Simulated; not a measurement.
GeH₄O₃ClF: several calculations on one system

Part 1: Relaxation

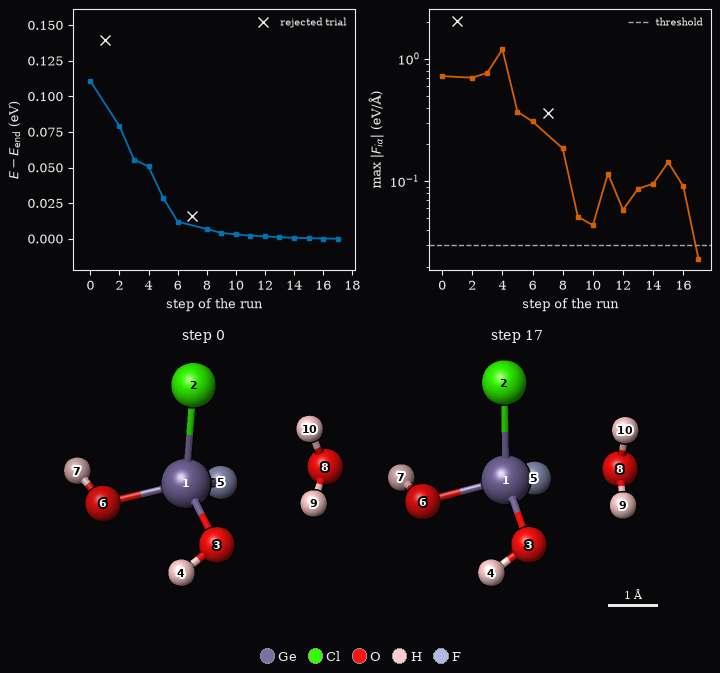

First and last geometry of a relaxation of GeH$_{4}$O$_{3}$ClF, with the history of the run. The picture is a ball-and-stick view, seen at a tilt.

The run was meant to prepare an end point of a later path (reaction) calculation, from a guessed geometry; whether the relaxed structure still is that end point isn't judged here.

The calculation used RKS B3LYP-D4/def2-SVP. (no spin polarisation; force threshold 0.03 eV/Å; at most 50 steps)

> Read the history and describe the run.

It converged. After 15 accepted moves (17 points after the start) the energy has fallen by 0.111 eV. The largest force component goes from 0.72 to 0.023 eV/Å. The line search rejected the trial steps at points 1, 7 of the run, counted from 0. O8 moves most after the best rigid fit: 0.41 Å. Largest moves by element: O 0.41 Å, H 0.31 Å, Ge 0.21 Å, Cl 0.15 Å, F 0.11 Å. Near-neighbour distances that change, for instance: Ge1–O8 2.964 → 2.391 Å, Ge1–Cl2 2.200 → 2.174 Å, Ge1–O6 1.759 → 1.776 Å, O8–H10 0.984 → 0.969 Å. Bond angles that change, for instance: F5–Ge1–O6 108.7° → 102.6°, O3–Ge1–O6 103.8° → 97.9°, O3–Ge1–F5 113.6° → 119.5°. Among other motions, groups turn about Ge1–O6 by about 20°. The run took 50 s on 4 threads of Arm Neoverse V1, with other jobs on the host, peak memory 0.34 GiB.

Part 2: Relaxation

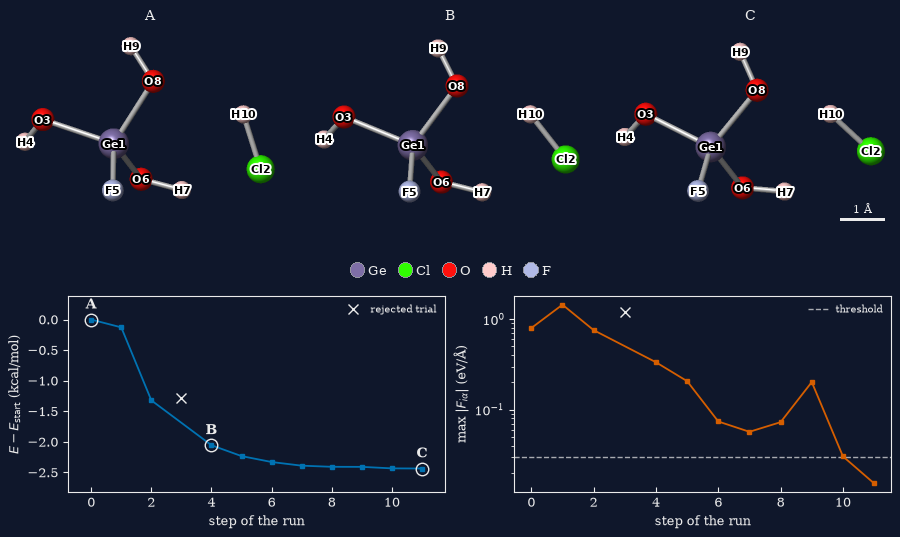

Frames of a relaxation of GeH4O3ClF, marked on the history of the run. A ball-and-stick model, seen at a tilt.

The run was meant to prepare an end point of a later path (reaction) calculation, from a guessed geometry; whether the relaxed structure still is that end point isn't judged here.

Level of theory: RKS B3LYP-D4/def2-SVP. Settings: no spin polarisation; force threshold 0.03 eV/Å; at most 50 steps.

What happens along the run?

Answer. The atom that moves furthest after the best rigid fit is Cl2 (0.56 Å). By element the largest moves are Cl 0.56 Å, F 0.34 Å, H 0.32 Å, O 0.26 Å, Ge 0.11 Å. Some distances before and after: Ge1–Cl2 3.428 → 3.676 Å, Cl2–H10 1.336 → 1.317 Å, Ge1–O8 1.770 → 1.778 Å, Ge1–O6 1.751 → 1.746 Å. Among the angles between lasting bonds that change: O3–Ge1–O6 108.0° → 111.4°, O6–Ge1–O8 115.4° → 112.4°, Ge1–O8–H9 111.0° → 113.1°. The energy falls by 2.43 kcal/mol in 10 accepted moves (11 points after the start). Largest force component: 0.8 eV/Å at the start, 0.015 eV/Å at the end. The line search rejected the trial step at point 3 of the run, counted from 0. From step 0 to 4: H10 moves most (0.30 Å), energy −2.05 kcal/mol. From step 4 to 11: Cl2 moves most (0.35 Å), energy −0.38 kcal/mol.

```json
{"step": "0", "E − E(0), kcal/mol": "0.00", "largest force component, eV/Å": "0.7995", "note": ""}
{"step": "1", "E − E(0), kcal/mol": "-0.13", "largest force component, eV/Å": "1.4520", "note": ""}
{"step": "2", "E − E(0), kcal/mol": "-1.32", "largest force component, eV/Å": "0.7588", "note": ""}
{"step": "3", "E − E(0), kcal/mol": "-1.28", "largest force component, eV/Å": "1.2135", "note": "rejected"}
{"step": "4", "E − E(0), kcal/mol": "-2.05", "largest force component, eV/Å": "0.3345", "note": ""}
{"step": "5", "E − E(0), kcal/mol": "-2.23", "largest force component, eV/Å": "0.2066", "note": ""}
{"step": "6", "E − E(0), kcal/mol": "-2.33", "largest force component, eV/Å": "0.0739", "note": ""}
{"step": "7", "E − E(0), kcal/mol": "-2.39", "largest force component, eV/Å": "0.0568", "note": ""}
{"step": "8", "E − E(0), kcal/mol": "-2.41", "largest force component, eV/Å": "0.0726", "note": ""}
{"step": "9", "E − E(0), kcal/mol": "-2.41", "largest force component, eV/Å": "0.2018", "note": ""}
{"step": "10", "E − E(0), kcal/mol": "-2.43", "largest force component, eV/Å": "0.0303", "note": ""}
{"step": "11", "E − E(0), kcal/mol": "-2.43", "largest force component, eV/Å": "0.0152", "note": ""}
```

Limits of the set-up: the start holds two separate molecules, 2.2 Å apart at their closest, whose relative position is a soft coordinate.

Part 3: Path

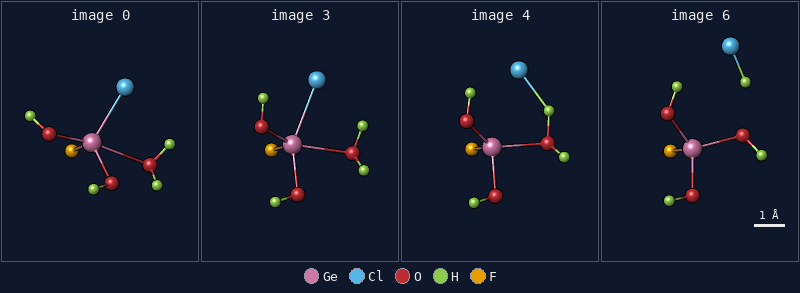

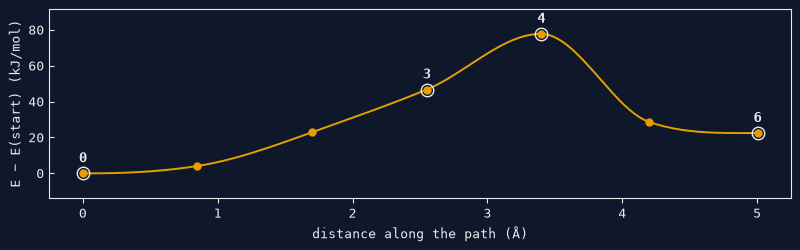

NEB run on GeH₄O₃ClF. Images are numbered from 0 (start) to 6 (end). Style: ball-and-stick. Shown at a tilt.

The calculation used RKS B3LYP-D4/def2-SVP. Set-up: 5 movable images; climbing image; force threshold 0.05 eV/Å; iteration limit 60; starting path through a guess of the saddle point.

Q: What happens along the path, and what is the barrier?

A: Breaking: Cl–Ge (2.17 → 3.68 Å), H–O (0.97 → 1.79 Å). Forming: Cl–H (2.67 → 1.32 Å). The highest point, image 4, lies 77.8 kJ/mol above the start and 55.3 kJ/mol above the end; the end is at +22.4 kJ/mol relative to the start. The band converged in 17 iterations. The largest component of the band force went from 6.6 to 0.044 eV/Å. The climbing image converged on the top of the path. Its vibrational analysis gives one imaginary mode (259i cm⁻¹), as a transition state must have.

The run took 3.9 min on 4 threads of Arm Neoverse V1, on a shared host, peak memory 0.34 GiB.
